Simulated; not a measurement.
## MoSSe/MoSSe/MoSSe (multilayer of trigonal-prismatic sheets): the gap up the ladder of methods

Aim: the gap of MoSSe/MoSSe/MoSSe (multilayer of trigonal-prismatic sheets) at several levels of theory on one structure, with the time that each takes.

Method: density functionals, hybrids and G0W0, plane waves, PAW.

## 1. The structure

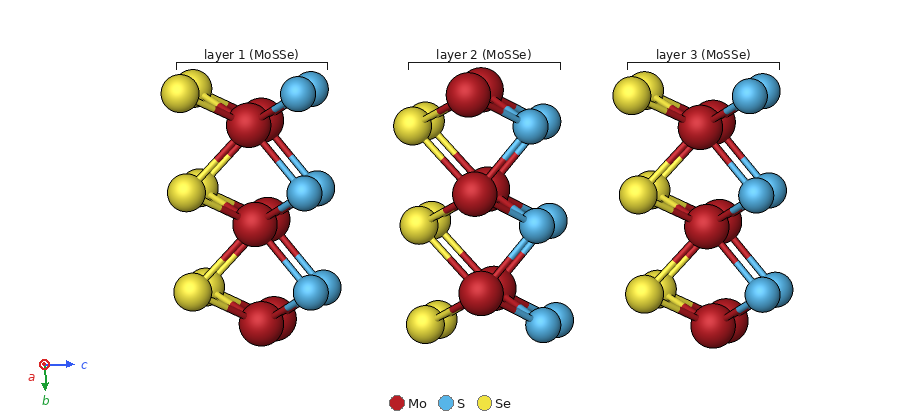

The cell as given, from the side, with the c axis across the page (molybdenum red, sulfur blue, selenium yellow). 2×3×1 cells are drawn.

The cell holds 9 atoms: 3 Mo, 3 S and 3 Se. Cell: a = 3.213 Å, b = 3.213 Å, c = 54.500 Å, α = 90.0°, β = 90.0°, γ = 120.0°. Regions: layer 1 (MoSSe), 3 atoms (1 Mo, 1 S and 1 Se); layer 2 (MoSSe), 3 atoms (1 Mo, 1 S and 1 Se); layer 3 (MoSSe), 3 atoms (1 Mo, 1 S and 1 Se). Vacuum lies along c.

The structure was relaxed with PBE-D3(BJ). The runs that relaxed it are not among those shown. The Coulomb interaction is cut off across the vacuum.

## 2. PBE on the 9×9×1 mesh

Levels along a band path, at the cheap level, show where the edges lie and whether the meshes to come will hold them.

This step: DFT, PBE, plane waves, PAW; PAW set soft_1.

File input.yaml:

```yaml
crystal:
  lattice:
    - [3.2134993904, 0.0, 0.0]
    - [-1.6067496952, 2.7829721071, 0.0]
    - [0.0, 0.0, 54.5]
  atoms:
    - { symbol: Mo, position: [0.3333333333, 0.6666666667, 0.3876923485] }
    - { symbol: S, position: [0.6666666667, 0.3333333333, 0.4158205254] }
    - { symbol: Se, position: [0.6666666667, 0.3333333333, 0.3563250647] }
    - { symbol: Mo, position: [0.6666666667, 0.3333333333, 0.5017292267] }
    - { symbol: S, position: [0.3333333333, 0.6666666667, 0.529844527] }
    - { symbol: Se, position: [0.3333333333, 0.6666666667, 0.4703934954] }
    - { symbol: Mo, position: [0.3333333333, 0.6666666667, 0.6155233242] }
    - { symbol: S, position: [0.6666666667, 0.3333333333, 0.6436749353] }
    - { symbol: Se, position: [0.6666666667, 0.3333333333, 0.5841645917] }
  periodic: [true, true, false]
kpoints:
  mp_grid: { grid: [9, 9, 1] }
  band_path:
    path:
      - [0, 0, 0]
      - [0.5, 0, 0]
      - [0.3333333333333, 0.3333333333333, 0]
      - [0, 0, 0]
    npoints: 10
hamiltonian:
  xc: pbe
  pseudopotentials: { kind: paw, paw: { folder: soft_1 } }
scf:
  occupations: { method: fermi_dirac, width: 0.02 }
  n_extra_bands: 7
output:
  eigenvalues: true
  write_density: true
  write_potential: true
  elf: true
  volumetric_format: npy
```

Launch:

```
> dft run input.yaml --threads 2 --pin off --max-ram 73728MiB --backend cuda --events-out ev --progress --plain --runs-dir out --devices 1 --max-vram 13GiB
```

Numbers of over 12 decimals in the logs are rounded to 6 here.

The program printed:

```text
scf.n_extra_bands = 7 over 54 filled bands (N_el = 108.0): the run solves 61 bands
GPUs: using 1 of 1 available (devices: 1).
Engine: dft, x86_64-unknown-linux-gnu
Pseudopotentials: kind: paw
Pseudopotential: Mo, paw, valence charge 14, recommended cutoff 420 eV (normal), soft_1/Mo.paw
Pseudopotential: S, paw, valence charge 6, recommended cutoff 420 eV (normal), soft_1/S.paw
Pseudopotential: Se, paw, valence charge 16, recommended cutoff 420 eV (normal), soft_1/Se.paw
Functional definition: PBE
  parameter kappa = 0.804
  parameter beta = 0.066725
  exchange = pbe_x(kappa = kappa, mu = beta*pi^2/3)
  correlation = pbe_c(beta = beta)
device memory: the entry about to start is reckoned to put 4.6 GiB on a device that reports 41.4 GiB free (of which the cap on the GPU budget leaves the run 13.0 GiB)
GPU FFT provider: cuFFT
GPU libraries: cuBLAS 13.8.2, cuFFT 12.4.0, cuSOLVER 12.3.4
Crystal: 9 atoms, lattice volume = 487.398 Å³
Basis set: ecut = 420 eV, 9663 PW (Γ)
Bands: 61, of which v1, the nominal top of the filled ones, is band 54 counted from 1 (53 counted from 0)
Symmetry: 6 space group operations
Space group: P3m1 (ITA 156), of the structure as read, at distance tolerance 7.9e-5 Å
k-points: 12 of 81 (time reversal used)
Non-local potential: Mo, projectors of the file, l = 0: 3, l = 1: 2, l = 2: 2, l = 3: 1
Non-local potential: S, projectors of the file, l = 0: 2, l = 1: 2, l = 2: 1
Non-local potential: Se, projectors of the file, l = 0: 2, l = 1: 2, l = 2: 3, l = 3: 1
PAW form: soft (Blöchl's): semilocal exchange-correlation on the pseudo side does not see the compensation charge
PAW one-centre angular grid: Mo, 590 points (default); XC on 64 Gauss nodes
PAW one-centre angular grid: S, 110 points (default); XC on 64 Gauss nodes
PAW one-centre angular grid: Se, 590 points (default); XC on 64 Gauss nodes
Initial density: superposition of atomic densities (neutral atoms: chi_scale 0, normalization atom)
Initial wavefunctions: pseudopotential atomic-orbital guess
GPU buffer pool allocated for 216000 grid points (all kernels)
GPU transforms: local potential and band sums: pruned to the plane-wave sphere, on 24×24×375
Functional: x = pbe(κ = 0.804, μ = 0.219515), c = pbe(β = 0.066725)
SCF iter   1: F=—  HF=-33992.076850 eV  |F-HF|=—  |Δ(HF+E_count)|=         —  Δρ=4.63e-2  dr2=1.63e1  ethr=3.10e-3  ⟨swp⟩=11.8  Hψ=4250  notcnv=0
preconditioner: auto → Resta (q_TF=auto, 2.122 Å⁻¹)  ε∞=3.3  [insulator: Δε(μ)=1.010 eV  Ē_g=8.197 eV  σ=0.020 eV  W_gap=1.00  n_scr=36 (ndim 8)  ℏωp=12.4 eV  f_vac=0.646  D(μ)=0.00/eV (n_scr^D=0)  ε∞_Penn≈3.3  vacuum switching on, ρ_ref=4.9e-3 e/Å³]
SCF iter   2: F=—  HF=-33989.954328 eV  |F-HF|=—  |Δ(HF+E_count)|=    2.12e0  Δρ=2.83e-2  dr2=3.97e1  ethr=3.10e-3  ⟨swp⟩=4.6  Hψ=2029  notcnv=0  defer=29  recentre
preconditioner: auto → LDOS  [insulator: Δε(μ)=0.058 eV  Ē_g=6.952 eV  σ=0.020 eV  W_gap=0.51  n_scr=36 (ndim 8)  ℏωp=12.4 eV  f_vac=0.647  D(μ)=7.79/eV (n_scr^D=28)  ε∞_Penn≈4.2  β→1.0]
SCF iter   3: F=—  HF=-33989.011734 eV  |F-HF|=—  |Δ(HF+E_count)|=   9.43e-1  Δρ=2.04e-2  dr2=3.19e0  ethr=3.10e-3  ⟨swp⟩=4.8  Hψ=1819  notcnv=0  defer=17
SCF iter   4: F=—  HF=-33988.544376 eV  |F-HF|=—  |Δ(HF+E_count)|=   4.67e-1  Δρ=4.42e-3  dr2=9.26e-1  ethr=2.96e-3  ⟨swp⟩=4.0  Hψ=1336  notcnv=0  defer=21
SCF iter   5: F=—  HF=-33988.602209 eV  |F-HF|=—  |Δ(HF+E_count)|=   5.78e-2  Δρ=5.06e-3  dr2=1.73e0  ethr=8.58e-4  ⟨swp⟩=5.4  Hψ=1665  notcnv=0  defer=22
SCF iter   6: F=—  HF=-33988.457482 eV  |F-HF|=—  |Δ(HF+E_count)|=   1.45e-1  Δρ=1.65e-3  dr2=9.53e-2  ethr=8.58e-4  ⟨swp⟩=4.2  Hψ=1198  notcnv=0  defer=21
SCF iter   7: F=—  HF=-33988.455381 eV  |F-HF|=—  |Δ(HF+E_count)|=   2.10e-3  Δρ=7.39e-4  dr2=2.44e-2  ethr=8.82e-5  ⟨swp⟩=3.9  Hψ=1296  notcnv=0  defer=19
SCF iter   8: F=—  HF=-33988.455365 eV  |F-HF|=—  |Δ(HF+E_count)|=   1.53e-5  Δρ=3.43e-4  dr2=9.65e-3  ethr=2.26e-5  ⟨swp⟩=3.2  Hψ=1117  notcnv=0  defer=19
SCF iter   9: F=—  HF=-33988.455259 eV  |F-HF|=—  |Δ(HF+E_count)|=   1.07e-4  Δρ=2.37e-4  dr2=7.81e-3  ethr=8.94e-6  ⟨swp⟩=1.7  Hψ=842  notcnv=0  defer=19
SCF iter  10: F=—  HF=-33988.454594 eV  |F-HF|=—  |Δ(HF+E_count)|=   6.65e-4  Δρ=2.17e-4  dr2=2.52e-3  ethr=7.23e-6  ⟨swp⟩=4.1  Hψ=1010  notcnv=0  defer=19
SCF iter  11: F=—  HF=-33988.454038 eV  |F-HF|=—  |Δ(HF+E_count)|=   5.56e-4  Δρ=2.05e-4  dr2=1.05e-3  ethr=2.33e-6  ⟨swp⟩=3.7  Hψ=1173  notcnv=0  defer=17
SCF iter  12: F=—  HF=-33988.454010 eV  |F-HF|=—  |Δ(HF+E_count)|=   2.77e-5  Δρ=1.02e-4  dr2=1.13e-4  ethr=9.71e-7  ⟨swp⟩=2.8  Hψ=1127  notcnv=0  defer=17
SCF iter  13: F=—  HF=-33988.454000 eV  |F-HF|=—  |Δ(HF+E_count)|=   1.04e-5  Δρ=4.46e-5  dr2=3.30e-5  ethr=1.04e-7  ⟨swp⟩=3.2  Hψ=1272  notcnv=0  defer=17
SCF iter  14: F=—  HF=-33988.454187 eV  |F-HF|=—  |Δ(HF+E_count)|=   1.87e-4  Δρ=2.40e-5  dr2=6.26e-6  ethr=3.06e-8  ⟨swp⟩=3.0  Hψ=1163  notcnv=0  defer=17
SCF iter  15: F=—  HF=-33988.454188 eV  |F-HF|=—  |Δ(HF+E_count)|=   9.52e-7  Δρ=1.18e-5  dr2=1.50e-6  ethr=5.80e-9  ⟨swp⟩=3.2  Hψ=1339  notcnv=0  defer=17
SCF iter  16: F=—  HF=-33988.454188 eV  |F-HF|=—  |Δ(HF+E_count)|=   2.78e-8  Δρ=4.39e-6  dr2=1.37e-7  ethr=1.39e-9  ⟨swp⟩=3.2  Hψ=1159  notcnv=0  defer=17
SCF iter  17: F=-33988.454188 eV  HF=-33988.454188 eV  |F-HF|=2.76e-9  |Δ(HF+E_count)|=   5.95e-8  Δρ=1.82e-6  dr2=3.71e-8  ethr=9.26e-11  ⟨swp⟩=17.0  Hψ=2926  notcnv=0
SCF 1 converged in 17 iterations: F = -33988.454188 eV  dr2 = 3.71e-8
[...]
device memory: the entry about to start is reckoned to put 3.2 GiB on a device that reports 40.9 GiB free (of which the cap on the GPU budget leaves the run 12.9 GiB)
NSCF: frozen V_eff on 31 k-points
WARN: The output density's exchange-correlation potential varies sharply where the density is thin. Do not read a vacuum level from v_tot or v_xc, or from such a field of the output density. On a cell that repeats whose density bears no net charge and no dipole along the vacuum's axis use v_es (v_loc + v_h of the components); under efield.dipole_correction with no amplitude use v_es + v_field, which holds any externa [...]
SCF converged after 17 iterations
Free energy (F): -33988.454188 eV
Harris-Foulkes:  -33988.454188 eV  (|F-HF|=2.76e-9)
Internal energy: -33988.454159 eV  (E = F + TS)
E sigma→0 (E₀):  -33988.454174 eV
Entropy (-TS):   -0.000029 eV (-0.003 meV/atom)
Fermi energy:    -4.705204 eV
--- Per-component energies (eV) ---
  E_band       = -3291.939140
  E_kinetic    = 1920.097389
  E_local      = -908958.234300  (includes V_loc(G=0)·N_el)
  E_nonlocal   = -514.734860
  E_hartree    = 453257.072352
  E_xc         = -1053.424642
  E_vxc        = -1182.220148  (∫ρ·V_xc dr)
  E_paw        = -17850.558190  (= ΣΔE_a)
  E_vpaw       = -1070.926332  (= ΣTr[D̂ρ^β])
  E_aug_tail   = -0.000961  (compensation charges beyond the density's cutoff)
  E_ewald      = 439211.329053
  E_smearing   = -0.000029  (= −TS)
  E_closure    = 0.000000  (closes the sum)
  Σ components = -33988.454188   (vs F -33988.454188, Δ=0.00e0)
--- Band table (eV; the first three rows and the last of 12) ---
  k-point 0: bands = [... 50 lower, -6.1245, -5.8159, -5.3688, -4.8158, -3.3918, -3.3918, -3.0334, -3.0334, ... 3 higher]
  k-point 1: bands = [... 50 lower, -6.2560, -5.8791, -5.4349, -5.0409, -3.7102, -3.5093, -3.3658, -3.0296, ... 3 higher]
  k-point 2: bands = [... 50 lower, -6.4572, -6.3764, -6.0368, -5.5391, -4.2983, -3.7846, -3.6971, -3.2417, ... 3 higher]
  k-point 11: bands = [... 50 lower, -7.1185, -6.2670, -5.6507, -4.9961, -4.5741, -3.9477, -3.5958, -3.3003, ... 3 higher]
```

Run time: 8.8 s. Hardware: 1 × NVIDIA H100 80GB HBM3 (shared by 6 runs) with 2 threads of AMD EPYC 7R13 (Zen 3), shared host; peak memory 1.2 GiB; 11 s of CPU time.

The column dr2 measures how far the density is from self-consistency, as an energy; F and HF (Harris–Foulkes) agree once it is small.

Numbers from this step:

* filled bands: 54
* gap: 0.2311 eV
* valence top at: Γ
* conduction bottom at: k = (0.167, 0.167, 0.000)
* least direct gap: 0.4220 eV
* cell height: 54.5 Å
* thickness between outer atoms: 15.66 Å
* ionisation potential (top face): 5.833 eV
* electron affinity (top face): 5.602 eV

The gap is indirect, with the least direct gap 0.19 eV higher.

## 3. PBE+SOC on the 9×9×1 mesh

The many-body steps leave out spin-orbit coupling, so its effect is taken from a two-component run, with twice the bands.

This step: DFT, PBE with spin-orbit coupling, plane waves, PAW; PAW set soft_1.

input.yaml: that of step 2 with these lines changed.

```diff
@@ -20,18 +20,17 @@
     path:
-      - [0, 0, 0]
-      - [0.5, 0, 0]
-      - [0.3333333333333, 0.3333333333333, 0]
-      - [0, 0, 0]
-    npoints: 10
+      - [0.0, 0.0, 0.0]
+      - [0.5, 0.0, 0.0]
+      - [0.3333333333, 0.3333333333, 0.0]
+      - [0.1666666667, 0.1666666667, 0.0]
+    npoints: 1
 hamiltonian:
   xc: pbe
-  pseudopotentials: { kind: paw, paw: { folder: soft_1 } }
+  pseudopotentials: { kind: paw_fr, paw: { folder: soft_1 } }
 scf:
   occupations: { method: fermi_dirac, width: 0.02 }
-  n_extra_bands: 7
+  n_extra_bands: 14
+magnetization:
+  noncollinear: true
+  spin_orbit: true
 output:
   eigenvalues: true
-  write_density: true
-  write_potential: true
-  elf: true
-  volumetric_format: npy
```

The program printed:

```text
[...]
GPUs: using 1 of 1 available (devices: 1).
[...]
non-collinear run that drives no moment, with spin-orbit: no starting moment large enough to seed its density (crystal.atoms[].spin), no starting occupations that ask for one, no magnetisation constraint and no magnetic field, so the semilocal B_xc is pinned to zero
[...]
GPU FFT provider: cuFFT
GPU libraries: cuBLAS 13.8.2, cuFFT 12.4.0, cuSOLVER 12.3.4
Crystal: 9 atoms, lattice volume = 487.398 Å³
Basis set: ecut = 420 eV, 9663 PW (Γ)
Bands: 122, of which v1, the nominal top of the filled ones, is band 108 counted from 1 (107 counted from 0)
Symmetry: 6 space group operations + 6 with time reversal
[...]
k-points: 12 of 81 (time reversal used)
Projection manifold: j_resolved (fully-relativistic pseudo-atomic orbitals)
[...]
GPU buffer pool allocated for 216000 grid points (all kernels)
[...]
site 6: m = (+0.0000, +0.0000, +0.0000) μB, |m| = 0.0000 μB  (R = 0.99 Å)
  site 7: m = (+0.0000, +0.0000, +0.0000) μB, |m| = 0.0000 μB  (R = 0.99 Å)
  site 8: m = (+0.0000, +0.0000, +0.0000) μB, |m| = 0.0000 μB  (R = 1.04 Å)
Free energy (F): -33992.468383 eV
[...]
Internal energy: -33992.468345 eV  (E = F + TS)
E sigma→0 (E₀):  -33992.468364 eV
Entropy (-TS):   -0.000038 eV (-0.004 meV/atom)
Fermi energy:    -4.700607 eV
[...]
--- Band table (eV; the first three rows and the last of 12) ---
  k-point 0: bands = [... 104 lower, -5.3619, -5.3619, -4.8052, -4.8052, -3.4413, -3.4413, -3.3556, -3.3556, ... 10 higher]
  k-point 1: bands = [... 104 lower, -5.4330, -5.4315, -5.0324, -5.0298, -3.7312, -3.7186, -3.5156, -3.5013, ... 10 higher]
  k-point 2: bands = [... 104 lower, -6.0316, -6.0198, -5.5418, -5.5247, -4.3117, -4.2802, -3.7924, -3.7855, ... 10 higher]
  k-point 11: bands = [... 104 lower, -5.7265, -5.5667, -5.0725, -4.9099, -4.5811, -4.5680, -3.9537, -3.9430, ... 10 higher]
  ° read free of the cell's end (the report's vacuum.weakly_bound_levels)
[key lines of the parts left out:]
SCF converged after 16 iterations
Magnetization: |M| = 0.0000 μB,  M = (+0.0000, +0.0000, +0.0000) μB
```

Wall time 16 s (1 × NVIDIA H100 80GB HBM3 (shared by 6 runs) with 2 threads); peak memory 1.2 GiB; 21 s of CPU time.

Numbers from this step:

* gap: 0.2146 eV
* valence top at: Γ
* conduction bottom at: k = (0.167, 0.167, 0.000)
* least direct gap: 0.3288 eV
* cell height: 54.5 Å
* thickness between outer atoms: 15.66 Å
* ionisation potential (top face): 5.825 eV
* electron affinity (top face): 5.610 eV

The gap stands −0.02 eV against PBE.

## 4. HSE06 on the 9×9×1 mesh

The screened hybrid is the usual rung above semilocal functionals: a quarter of exact exchange, cut off beyond a few ångström.

This step: DFT, HSE06, plane waves, PAW; PAW set soft_1.

input.yaml: that of step 3 with these lines changed.

```diff
@@ -26,11 +26,12 @@
 hamiltonian:
-  xc: pbe
-  pseudopotentials: { kind: paw_fr, paw: { folder: soft_1 } }
+  xc: hse06
+  pseudopotentials: { kind: paw, paw: { folder: soft_1 } }
 scf:
-  occupations: { method: fermi_dirac, width: 0.02 }
-  n_extra_bands: 14
-magnetization:
-  noncollinear: true
-  spin_orbit: true
+  occupations: { method: fixed }
+  n_extra_bands: 7
 output:
   eigenvalues: true
+  write_density: true
+  write_potential: true
+  elf: true
+  volumetric_format: npy
```

The program printed:

```text
[...]
GPUs: using 1 of 1 available (devices: 1).
[...]
davidson cushion auto → on  (no smearing: the cushion is to keep the highest requested band from converging to the state above it; pin scf.eigensolver.cushion to override)
[...]
GPU FFT provider: cuFFT
GPU libraries: cuBLAS 13.8.2, cuFFT 12.4.0, cuSOLVER 12.3.4
Crystal: 9 atoms, lattice volume = 487.398 Å³
Basis set: ecut = 420 eV, 9663 PW (Γ)
[...]
k-point 0: bands = [... 50 lower, -6.6213, -6.3576, -5.8245, -5.1960, -3.1775, -3.1775, -2.8295, -2.8295, ... 3 higher]
  k-point 1: bands = [... 50 lower, -6.8035, -6.4139, -5.9228, -5.4479, -3.5461, -3.3078, -3.1797, -2.7946, ... 3 higher]
  k-point 2: bands = [... 50 lower, -7.0469, -6.9530, -6.5847, -6.0195, -4.1990, -3.6602, -3.5069, -3.0113, ... 3 higher]
  k-point 11: bands = [... 50 lower, -7.8381, -6.7595, -6.0629, -5.3318, -4.5994, -3.8961, -3.3863, -3.1685, ... 3 higher]
  the weakly bound empty levels are not read free of the cell's end (exact_exchange)
[key lines of the parts left out:]
Free energy (F): -34000.407494 eV
Fermi energy:    -5.195979 eV
```

The job ended after 2.2 min (1 × NVIDIA H100 80GB HBM3 (shared by 6 runs) with 2 threads; peak memory 2.8 GiB; 3.1 min of CPU time).

This step gave:

- gap: 0.5966 eV
- valence top at: Γ
- conduction bottom at: K
- least direct gap: 0.7324 eV
- ionisation potential (top face): 6.306 eV
- electron affinity (top face): 5.710 eV

The gap stands +0.37 eV against PBE, and the conduction bottom moves to (0.333, 0.333, 0.000).

(Continued in part 2 of 2.)

[Paths, hosts, dates, memory and timing lines, banners, echoed tables and standing remarks are left out of the program output.]

[Logs are printed without paths, hosts, clocks, repeated set-up lines and the standing remarks that a program may print on its own settings, such as how far it seeks lower states.]

[Runs of the session that timed out or met a known fault of the program may be left out.]

[Cells called generated may have been cut or substituted from an entry of the Crystallography Open Database or the Materials Project.]

[Hosts, paths, dates, database ids (printed as entryN), source tags and the programs' standing remarks are cut or masked in the printed files.]
